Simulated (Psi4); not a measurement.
**C2H3N3 (1H-1,2,4-triazole): CCSD/def2-SVP**

Aim: the vertical singlet–triplet gap of C2H3N3 (1H-1,2,4-triazole) at CCSD/def2-SVP, from 2 runs. 

The calculation is run with Psi4 1.11.

3 further runs of the same task are left out: 3 set aside as unsound or not needed.

## 1. The system as given

C2H3N3 has 8 atoms, charge 0, and is taken as a singlet. As SMILES, `c1nc[nH]n1`. The shape is that of a PBE0-D4/def2-TZVP optimisation.

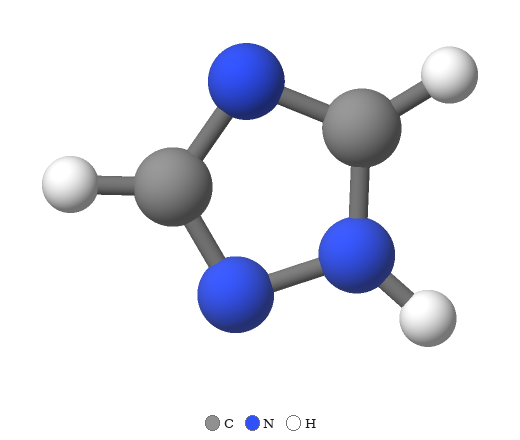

The structure, seen from a chosen angle (carbon grey, nitrogen blue, hydrogen white).

## 2. A single-point energy at CCSD/def2-SVP

run.py reads:

```python
import numpy as np
from ase.calculators.psi4 import Psi4
from ase import Atoms

atoms = Atoms(['C', 'N', 'C', 'N', 'N', 'H', 'H', 'H'], positions=[
    [-0.530960, 1.103010, -0.164660],
    [0.765900, 0.955480, 0.199070],
    [0.902380, -0.348850, 0.256780],
    [-0.258410, -0.940460, -0.057820],
    [-1.193820, -0.021370, -0.332430],
    [-1.000220, 2.063970, -0.309960],
    [1.798670, -0.892590, 0.514800],
    [-0.483540, -1.919190, -0.105790],
])
calc = Psi4(atoms=atoms, method='ccsd', basis='def2-SVP', memory='2200MB', num_threads=1, charge=0, multiplicity=1, label='psi4-calc', reference='rhf')
calc.psi4.set_options({'puream': True, 'e_convergence': 1e-09, 'd_convergence': 1e-08, 'scf_type': 'pk', 'num_frozen_docc': 5})
atoms.calc = calc

print(f'energy: {atoms.get_potential_energy():.6f} eV')
```

Run with:

```bash
$ python run.py
```

psi4-calc.dat:

```text
[...]
  Running in c1 symmetry.
[...]
  Nuclear repulsion =  166.512759256757988
[...]
  Multiplicity = 1
[...]
  Nalpha       = 18
  Nbeta        = 18
[...]
    Number of basis functions: 85
[...]
   @RHF iter   1:  -240.53623054873222   -1.24361e-01   4.43458e-03 ADIIS/DIIS
[...]
   @RHF iter  14:  -240.62008362239243   -3.58114e-12   6.42062e-09 DIIS
[...]
    Orbital Energies [Eh]
    ---------------------
    Doubly Occupied:
       1A    -15.657633     2A    -15.593783     3A    -15.556385
       4A    -11.323581     5A    -11.288339     6A     -1.418906
       7A     -1.194099     8A     -1.109935     9A     -0.865693
      10A     -0.834606    11A     -0.775824    12A     -0.646594
      13A     -0.646365    14A     -0.597830    15A     -0.504252
      16A     -0.452140    17A     -0.423737    18A     -0.379370
[...]
  @RHF Final Energy:  -240.62008362239243
   => Energetics <=
    Nuclear Repulsion Energy =            166.5127592567579882
    One-Electron Energy =                -655.7275418549340884
    Two-Electron Energy =                 248.5946989757836718
    Total Energy =                       -240.6200836223924284
[...]
 Multipole Moments:
 ------------------------------------------------------------------------------------
     Multipole            Electronic (a.u.)      Nuclear  (a.u.)        Total (a.u.)
 ------------------------------------------------------------------------------------
 L = 1.  Multiply by 2.5417464519 to convert [e a0] to [Debye]
 Dipole X            :         -0.2115001            0.4936342            0.2821341
 Dipole Y            :         -0.1325480           -1.0343636           -1.1669116
 Dipole Z            :         -0.0569525            0.1531891            0.0962365
 Magnitude           :                                                    1.2043852
[...]
      * MP2 total energy                      = -241.365620187346309
[...]
      * CCSD total energy                     = -241.383395485244137
```

The script printed:

```text
energy: -6568.376754 eV
```

It took 16 s on 1 thread of Intel Xeon 6975P-C (Granite Rapids), shared host; peak memory 0.51 GiB.

## 3. The triplet, same level

c2h3n3.xyz reads:

```xyz
8
C2H3N3
C     -0.530960     1.103010    -0.164660
N      0.765900     0.955480     0.199070
C      0.902380    -0.348850     0.256780
N     -0.258410    -0.940460    -0.057820
N     -1.193820    -0.021370    -0.332430
H     -1.000220     2.063970    -0.309960
H      1.798670    -0.892590     0.514800
H     -0.483540    -1.919190    -0.105790
```

job.py reads:

```python
import psi4

psi4.set_memory('2200 MB')
psi4.set_num_threads(1)
psi4.set_output_file('run.log', False)

with open('c2h3n3.xyz') as f:
    atoms = ''.join(f.readlines()[2:])
geom = psi4.geometry('0 3\n' + atoms + 'symmetry c1\nno_reorient\nno_com')

options = {'basis': 'def2-SVP', 'reference': 'uhf', 'puream': True, 'e_convergence': 1e-09, 'd_convergence': 1e-08, 'scf_type': 'pk', 'num_frozen_docc': 5, 'maxiter': 100}
psi4.set_options(options)

e_tot, wfn = psi4.energy('ccsd', return_wfn=True)
print('E =', round(e_tot, 9))
```

Run with:

```bash
$ python job.py
```

run.log:

```text
[...]
  Running in c1 symmetry.
[...]
  Nuclear repulsion =  166.512759256757988
[...]
  Multiplicity = 3
[...]
  Nalpha       = 19
  Nbeta        = 17
[...]
    Number of basis functions: 85
[...]
   @UHF iter   1:  -240.35222048565964    5.96490e-02   4.69852e-03 ADIIS/DIIS
[...]
   @UHF iter  20:  -240.47951765548152   -1.50635e-12   4.88375e-09 DIIS
[...]
   @S^2 Observed:                2.235251919E+00
[...]
    Orbital Energies [Eh]
    ---------------------
    Alpha Occupied:
       1A    -15.614501     2A    -15.597150     3A    -15.557084
       4A    -11.306322     5A    -11.291691     6A     -1.438400
       7A     -1.191599     8A     -1.142224     9A     -0.872791
      10A     -0.844606    11A     -0.775583    12A     -0.720724
      13A     -0.645743    14A     -0.600042    15A     -0.522362
      16A     -0.513226    17A     -0.460338    18A     -0.454739
      19A     -0.230890
    Alpha Virtual:
      20A      0.179374    21A      0.206670    22A      0.219028
      23A      0.228360    24A      0.330456    25A      0.375055
[...]
  @UHF Final Energy:  -240.47951765548152
   => Energetics <=
    Nuclear Repulsion Energy =            166.5127592567579882
    One-Electron Energy =                -655.6562349113845585
    Two-Electron Energy =                 248.6639579991450546
    Total Energy =                       -240.4795176554815157
  UHF NO Occupations:
  HONO-2 :   17  A 1.8891768
  HONO-1 :   18  A 1.0000000
[...]
 Multipole Moments:
 ------------------------------------------------------------------------------------
     Multipole            Electronic (a.u.)      Nuclear  (a.u.)        Total (a.u.)
 ------------------------------------------------------------------------------------
 L = 1.  Multiply by 2.5417464519 to convert [e a0] to [Debye]
 Dipole X            :          4.3760525           -4.2724440            0.1036085
 Dipole Y            :         -7.9665685            7.0537807           -0.9127878
 Dipole Z            :          1.3399246           -1.2972781            0.0426465
 Magnitude           :                                                    0.9196385
[...]
      * MP2 total energy                      = -241.143872969186759
[...]
      * CCSD total energy                     = -241.195725605505004
```

The script printed:

```text
E = -241.195725606
```

It took 51 s on 1 thread of Intel Xeon 6975P-C (Granite Rapids), shared host; peak memory 0.56 GiB.

## 4. Summary of results

At CCSD/def2-SVP, 5 core orbitals frozen:

| quantity | value |
| --- | --- |
| singlet: total energy | -241.38340 Eh |
| singlet: HOMO energy (Hartree–Fock orbitals) | -10.32 eV |
| singlet: LUMO energy (Hartree–Fock orbitals) | 4.29 eV |
| singlet: HOMO–LUMO gap (Hartree–Fock orbitals) | 14.61 eV |
| singlet: correlation energy (5 core orbitals frozen) | -763.3 mEh |
| singlet: T1 diagnostic | 0.014 |
| triplet: total energy | -241.19573 Eh |
| triplet: HOMO energy (Hartree–Fock orbitals) (highest over α and β) | -6.28 eV |
| triplet: LUMO energy (Hartree–Fock orbitals) (lowest over α and β) | 0.68 eV |
| triplet: correlation energy (5 core orbitals frozen) | -716.2 mEh |
| triplet: ⟨S²⟩ of the reference determinant | 2.235 |
| triplet: T1 diagnostic | 0.046 |
| vertical energy of the triplet above the singlet | 5.107 eV |

What this shows: At this shape the triplet lies 5.11 eV (493 kJ/mol) above the singlet. ⟨S²⟩ (triplet) is 2.24 where a pure triplet has 2.00: the reference is spin-contaminated. The T1 diagnostic (triplet) of 0.046 is above the customary mark for such species, so a single reference may not serve.
